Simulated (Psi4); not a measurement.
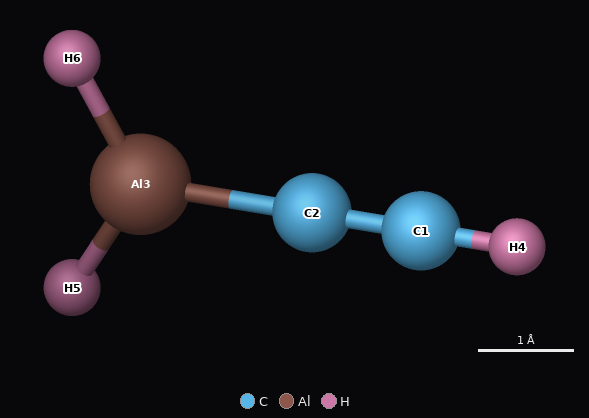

Fig. 1: The structure as given in the input (ball-and-stick view, seen at a tilt; atoms are numbered from 1 in the order of the input). Sticks mark near contacts.

# Geometry relaxation of C2H3Al (part 1 of 3)

- system: C2H3Al, SMILES C#[C][AlH2]
- method: B3LYP/def2-SVPD, RKS (Psi4 1.11)

The run did not end well. The geometry comes from this level: PBE0-D4/def2-TZVP.

## Log
```
Psi4 1.11 release

gradient() will perform analytic gradient computation.

   => Loading Basis Set <=

    Name: DEF2-SVPD
    Role: ORBITAL
    Keyword: BASIS

         ---------------------------------------------------------
                                   SCF
                              RKS Reference
                        1 Threads,   1525 MiB Core
         ---------------------------------------------------------

  ==> Geometry <==

    Molecular point group: c1
    Full point group: C1

    Geometry (in Angstrom), charge = 0, multiplicity = 1:

       Center              X                  Y                   Z               Mass
    ------------   -----------------  -----------------  -----------------  -----------------
         C           -0.849699708382    -1.728935539737    -0.308731906883    12.000000000000
         C           -0.322999708382    -0.655535539737    -0.116831906883    12.000000000000
         AL           0.507900291618     1.032864460263     0.184368093117    26.981538530000
         H           -1.313899708382    -2.674435539737    -0.478031906883     1.007825032230
         H            1.299800291618     1.713364460263    -1.001131906883     1.007825032230
         H            0.379700291618     1.700664460263     1.610368093117     1.007825032230

  Running in c1 symmetry.

  Rotational constants: A =      4.36348  B =      0.15968  C =      0.15404 [cm^-1]
  Rotational constants: A = 130813.91871  B =   4787.01845  C =   4618.02634 [MHz]
  Nuclear repulsion =   69.410462182866823

  Charge       = 0
  Multiplicity = 1
  Electrons    = 28
  Nalpha       = 14
  Nbeta        = 14

  ==> Algorithm <==

  SCF Algorithm Type is DF.
  DIIS enabled.
  MOM disabled.
  Fractional occupation disabled.
  Guess Type is SAD.
  Energy threshold   = 1.00e-08
  Density threshold  = 1.00e-08
  Integral threshold = 1.00e-12

  ==> Primary Basis <==

  Basis Set: DEF2-SVPD
    Blend: DEF2-SVPD
    Number of shells: 38
    Number of basis functions: 88
    Number of Cartesian functions: 94
    Spherical Harmonics?: true
    Max angular momentum: 2

  ==> DFT Potential <==

   => LibXC <=

    Version 7.1.2

   => Composite Functional: B3LYP <=

    B3LYP Hyb-GGA Exchange-Correlation Functional

    Deriv               =              1
    GGA                 =           TRUE
    Meta                =          FALSE

    Exchange Hybrid     =           TRUE
    MP2 Hybrid          =          FALSE

   => Exchange Functionals <=

    0.0800   Slater exchange
    0.7200         Becke 88

   => Exact (HF) Exchange <=

    0.2000               HF

   => Correlation Functionals <=

    0.1900   Vosko, Wilk & Nusair (VWN5_RPA)
    0.8100   Lee, Yang & Parr

   => LibXC Density Thresholds  <==

    XC_HYB_GGA_XC_B3LYP:  1.00E-15

   => Molecular Quadrature <=

    Radial Scheme          =       TREUTLER
    Pruning Scheme         =           NONE
    Nuclear Scheme         =       TREUTLER

    Blocking Scheme        =         OCTREE
    BS radius alpha        =              1
    Pruning alpha          =              1
    Radial Points          =             75
    Spherical Points       =            302
    Total Points           =         131846
    Total Blocks           =           1060
    Max Points             =            256
    Max Functions          =             87
    Weights Tolerance      =       1.00E-15

   => Loading Basis Set <=

    Name: (DEF2-SVPD AUX)
    Role: JKFIT
    Keyword: DF_BASIS_SCF

  ==> Integral Setup <==

  DFHelper Memory: AOs need 0.021 GiB; user supplied 0.826 GiB.
  SCF_SUBTYPE=INCORE selected. In-core MEM_DF algorithm will be used.
  Using in-core AOs.

  ==> MemDFJK: Density-Fitted J/K Matrices <==

    J tasked:                   Yes
    K tasked:                   Yes
    wK tasked:                   No
    Memory [MiB]:               845
    Algorithm:                 Core
    Schwarz Cutoff:           1E-12
    Mask sparsity (%):       1.0331
    Fitting Condition:        1E-10

   => Auxiliary Basis Set <=

  Basis Set: (DEF2-SVPD AUX)
    Blend: DEF2-UNIVERSAL-JKFIT
    Number of shells: 106
    Number of basis functions: 332
    Number of Cartesian functions: 393
    Spherical Harmonics?: true
    Max angular momentum: 4

  Cached 100.0% of DFT collocation blocks in 0.292 [GiB].

  Minimum eigenvalue in the overlap matrix is 4.2909392523E-05.
  Reciprocal condition number of the overlap matrix is 6.2269312792E-06.
    Using symmetric orthogonalization.

  ==> Pre-Iterations <==

  SCF Guess: Superposition of Atomic Densities via on-the-fly atomic UHF (no occupation information).

   -------------------------
    Irrep   Nso     Nmo
   -------------------------
     A         88      88
   -------------------------
    Total      88      88
   -------------------------

  ==> Iterations <==

                           Total Energy        Delta E     RMS |[F,P]|

   @DF-RKS iter SAD:  -319.50127948242624   -3.19501e+02   0.00000e+00
   @DF-RKS iter   1:  -320.04724166017422   -5.45962e-01   6.60712e-03 ADIIS/DIIS
   @DF-RKS iter   2:  -319.89212604015682    1.55116e-01   8.50511e-03 ADIIS/DIIS
   @DF-RKS iter   3:  -320.25540680647254   -3.63281e-01   1.26755e-03 ADIIS/DIIS
   @DF-RKS iter   4:  -320.25604868403536   -6.41878e-04   1.23485e-03 ADIIS/DIIS
   @DF-RKS iter   5:  -320.26238499346209   -6.33631e-03   1.00596e-04 ADIIS/DIIS
   @DF-RKS iter   6:  -320.26244128161721   -5.62882e-05   8.49392e-06 DIIS
   @DF-RKS iter   7:  -320.26244166405348   -3.82436e-07   7.36854e-07 DIIS
   @DF-RKS iter   8:  -320.26244166815445   -4.10097e-09   1.91434e-07 DIIS
   @DF-RKS iter   9:  -320.26244166838239   -2.27942e-10   2.94962e-08 DIIS
   @DF-RKS iter  10:  -320.26244166839035   -7.95808e-12   4.71556e-09 DIIS
  Energy and wave function converged.

  ==> Post-Iterations <==

   Electrons on quadrature grid:
      Ntotal   =   28.0000054623 ; deviation = 5.462e-06

    Orbital Energies [Eh]
    ---------------------

    Doubly Occupied:

       1A    -56.049564     2A    -10.200415     3A    -10.172741
       4A     -4.148310     5A     -2.709518     6A     -2.701383
       7A     -2.700395     8A     -0.740688     9A     -0.547163
      10A     -0.452739    11A     -0.351653    12A     -0.320685
      13A     -0.300490    14A     -0.287705

    Virtual:

      15A     -0.076503    16A      0.000170    17A      0.014282
      18A      0.025632    19A      0.031992    20A      0.032813
      21A      0.048434    22A      0.072796    23A      0.100518
      24A      0.100913    25A      0.107819    26A      0.120723
      27A      0.153658    28A      0.176108    29A      0.200158
      30A      0.217198    31A      0.217403    32A      0.228674
      33A      0.234307    34A      0.235306    35A      0.246251
      36A      0.258416    37A      0.278849    38A      0.289400
      39A      0.296625    40A      0.324091    41A      0.340701
      42A      0.357042    43A      0.374558    44A      0.400880
      45A      0.428891    46A      0.429455    47A      0.451054
      48A      0.482976    49A      0.483652    50A      0.504108
      51A      0.578424    52A      0.599488    53A      0.625170
      54A      0.638912    55A      0.646099    56A      0.672188
      57A      0.712129    58A      0.788032    59A      0.790352
      60A      0.792916    61A      0.872139    62A      0.965772
      63A      0.998450    64A      1.061278    65A      1.072914
      66A      1.090809    67A      1.138163    68A      1.183942
      69A      1.473848    70A      1.510881    71A      1.569260
      72A      1.695305    73A      1.698592    74A      1.703960
      75A      1.740326    76A      1.747858    77A      1.795051
      78A      1.856686    79A      1.857088    80A      2.021917
      81A      2.022403    82A      2.044028    83A      2.189352
      84A      2.225624    85A      2.740611    86A      2.754578
      87A      2.792500    88A      3.716860

    Final Occupation by Irrep:
              A
    DOCC [    14 ]
    NA   [    14 ]
    NB   [    14 ]

  @DF-RKS Final Energy:  -320.26244166839035

   => Energetics <=

    Nuclear Repulsion Energy =             69.4104621828668229
    One-Electron Energy =                -578.3370765273832603
    Two-Electron Energy =                 213.3050988235478371
    DFT Exchange-Correlation Energy =     -24.6409261474217445
    Empirical Dispersion Energy =           0.0000000000000000
    VV10 Nonlocal Energy =                  0.0000000000000000
    Total Energy =                       -320.2624416683903519

Computation Completed

Properties will be evaluated at   0.000000,   0.000000,   0.000000 [a0]

Properties computed using the SCF density matrix

 Multipole Moments:

 ------------------------------------------------------------------------------------
     Multipole            Electronic (a.u.)      Nuclear  (a.u.)        Total (a.u.)
 ------------------------------------------------------------------------------------

 L = 1.  Multiply by 2.5417464519 to convert [e a0] to [Debye]
 Dipole X            :          0.0293742           -0.1282970           -0.0989228
 Dipole Y            :          0.0626013           -0.2645524           -0.2019511
 Dipole Z            :          0.0116474           -0.0479866           -0.0363391
 Magnitude           :                                                    0.2277949

 ------------------------------------------------------------------------------------

	total time  =          7 seconds =       0.12 minutes

         ------------------------------------------------------------
                                   SCF GRAD
         ------------------------------------------------------------

  ==> Geometry <==

    Molecular point group: c1
    Full point group: C1

    Geometry (in Angstrom), charge = 0, multiplicity = 1:

       Center              X                  Y                   Z               Mass
    ------------   -----------------  -----------------  -----------------  -----------------
         C           -0.849699708382    -1.728935539737    -0.308731906883    12.000000000000
         C           -0.322999708382    -0.655535539737    -0.116831906883    12.000000000000
         AL           0.507900291618     1.032864460263     0.184368093117    26.981538530000
         H           -1.313899708382    -2.674435539737    -0.478031906883     1.007825032230
         H            1.299800291618     1.713364460263    -1.001131906883     1.007825032230
         H            0.379700291618     1.700664460263     1.610368093117     1.007825032230

  Nuclear repulsion =   69.410462182866823

  ==> Basis Set <==

  Basis Set: DEF2-SVPD
    Blend: DEF2-SVPD
    Number of shells: 38
    Number of basis functions: 88
    Number of Cartesian functions: 94
    Spherical Harmonics?: true
    Max angular momentum: 2

  ==> DFJKGrad: Density-Fitted SCF Gradients <==

    Gradient:                    1
    J tasked:                  Yes
    K tasked:                  Yes
    wK tasked:                  No
    Integrals threads:           1
    Memory [MiB]:             1144
    Schwarz Cutoff:          1E-12
    Fitting Condition:       1E-10

   => Auxiliary Basis Set <=

  Basis Set: (DEF2-SVPD AUX)
    Blend: DEF2-UNIVERSAL-JKFIT
    Number of shells: 106
    Number of basis functions: 332
    Number of Cartesian functions: 393
    Spherical Harmonics?: true
    Max angular momentum: 4

   => Molecular Quadrature <=

    Radial Scheme          =       TREUTLER
    Pruning Scheme         =           NONE
    Nuclear Scheme         =       TREUTLER

    Blocking Scheme        =         OCTREE
    BS radius alpha        =              1
    Pruning alpha          =              1
    Radial Points          =             75
    Spherical Points       =            302
    Total Points           =         131846
    Total Blocks           =           1060
    Max Points             =            256
    Max Functions          =             87
    Weights Tolerance      =       1.00E-15

  -Total Gradient:
     Atom            X                  Y                   Z
    ------   -----------------  -----------------  -----------------
       1        0.008100683230     0.016467594005     0.002953371980
       2       -0.009090364947    -0.018475790459    -0.003301090545
       3       -0.001381524971    -0.002837579014    -0.000528955210
       4        0.002443419558     0.004981968093     0.000882138717
       5        0.000091536885    -0.000067309742    -0.000366492363
       6       -0.000159177572    -0.000059686489     0.000362679345

	total time  =          1 seconds =       0.02 minutes

    			-----------------------------------------

    			 OPTKING 3.0: for geometry optimizations

    			        with contributions from

    			-----------------------------------------

	                            ===> Fragment 1 <==

	 Z (Atomic Numbers)          Masses                          Geom
	       6.000000            12.000000         -1.60569974 -3.26721466 -0.58341875
	       6.000000            12.000000         -0.61038099 -1.23878264 -0.22078031
	      13.000000            26.981539          0.95979245  1.95183095  0.34840520
	       1.000000             1.007825         -2.48291061 -5.05395071 -0.90334938
	       1.000000             1.007825          2.45626657  3.23778958 -1.89186512
	       1.000000             1.007825          0.71752956  3.21379006  3.04315466

	 - Coordinate -           - BOHR/RAD -       - ANG/DEG -
	 R(1,2)           =         2.288384           1.210961
	 R(1,4)           =         2.016006           1.066824
	 R(2,3)           =         3.601310           1.905731
	 R(3,5)           =         2.985287           1.579746
	 R(3,6)           =         2.985449           1.579832
	 L(1,2,3)         =         3.140372         179.930054
	 l(1,2,3)         =         3.141593         180.000000
	 L(2,1,4)         =         3.141277         179.981906
	 l(2,1,4)         =         3.141593         180.000000
	 B(2,3,5)         =         2.073269         118.789577
	 B(2,3,6)         =         2.073478         118.801543
	 B(5,3,6)         =         2.136438         122.408879

	        --- Internal Coordinate Step in ANG or DEG, aJ/ANG or AJ/DEG ---
	-------------------------------------------------------------------------------
	           Coordinate      Previous         Force          Change          New
	           ----------      --------        ------          ------        ------
	               R(1,2)       1.21096        0.19941        0.01286       1.22382
	               R(1,4)       1.06682        0.04628        0.00788       1.07471
	               R(2,3)       1.90573        0.02758        0.00915       1.91488
	               R(3,5)       1.57975       -0.00240       -0.00111       1.57863
	               R(3,6)       1.57983       -0.00259       -0.00120       1.57863
	             L(1,2,3)     179.93005        0.00000        0.00874     179.93880
	             l(1,2,3)     180.00000       -0.00000       -0.00191     179.99809
	             L(2,1,4)     179.98191        0.00000        0.00640     179.98830
	             l(2,1,4)     180.00000       -0.00000       -0.00343     179.99657
	             B(2,3,5)     118.78958        0.00002        0.08946     118.87904
	             B(2,3,6)     118.80154        0.00002        0.08769     118.88923
	             B(5,3,6)     122.40888       -0.00004       -0.17715     122.23173
	-------------------------------------------------------------------------------

	                                 ==> Convergence Check <==

	Measures of convergence in internal coordinates in au.

	Criteria marked as inactive (o), active & met (*), and active & unmet ( ).

	----------------------------------------------------------------------------------------------~
	   Step    Total Energy     Delta E     Max Force     RMS Force      Max Disp      RMS Disp   ~
[... cut ...]
    Weights Tolerance      =       1.00E-15

  -Total Gradient:
     Atom            X                  Y                   Z
    ------   -----------------  -----------------  -----------------
       1        0.000149221925     0.000494718798     0.000045885394
       2        0.011406529339     0.023442459539     0.003957921447
       3        0.002253716981     0.003870314518     0.000985424649
       4       -0.004834829940    -0.010018852926    -0.001635544741
       5       -0.011937034590    -0.009010076426     0.019363070358
       6        0.002970929625    -0.008762130694    -0.022713220955

	total time  =          2 seconds =       0.03 minutes

    			-----------------------------------------

    			 OPTKING 3.0: for geometry optimizations

    			        with contributions from

    			-----------------------------------------

	                            ===> Fragment 1 <==
```

Time and hardware: the Psi4 run behind this (6 atoms in its input) lasted 4.2 min of wall time on one thread of Intel Xeon Platinum 8259CL (Skylake/Cascade Lake). Launch command: `psi4 -n 1 calc.dat calc.out`. The host was shared with other jobs, which can slow a run.
